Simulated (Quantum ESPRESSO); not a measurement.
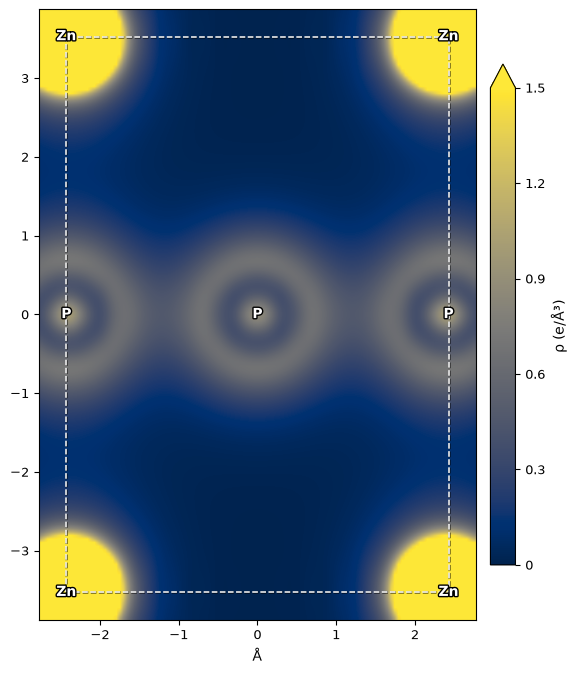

Figure. Zn$_{3}$P$_{2}$. Valence charge density (pseudo) on the (101) plane of the conventional cell.

Space group Pmmm; a generated structure, not necessarily the stable one; computed pressure about 19 GPa in this cell.

The calculation used Kohn-Sham DFT of a periodic cell, PBE, SSSP 1.3 efficiency PBE (Quantum ESPRESSO 7.5).

Core electrons are replaced by pseudopotentials, and the valence fields are smoothed inside the atomic spheres.

```
Zn P
1.0
     3.94551    0.00000    0.00000
     0.00000    4.85372    0.00000
     0.00000    0.00000    5.85127
Zn P
3 2
Direct
  0.00000 0.00000 0.50000
  0.50000 0.00000 0.00000
  0.00000 0.00000 0.00000
  0.50000 0.50000 0.50000
  0.50000 0.00000 0.50000
```

Q: What does the map show?

A: The plane passes through Zn and P nuclei.
P–P (2.43 Å): ρ at the midpoint is about 0.47 e/Å³.
Between the atoms the lowest density in this plane is 0.008 e/Å³.

Time and hardware: the PBE single point behind this (5 atoms in its input) took 2.9 min on one thread of Intel Xeon 6975P-C (Granite Rapids). The host was shared with other jobs.
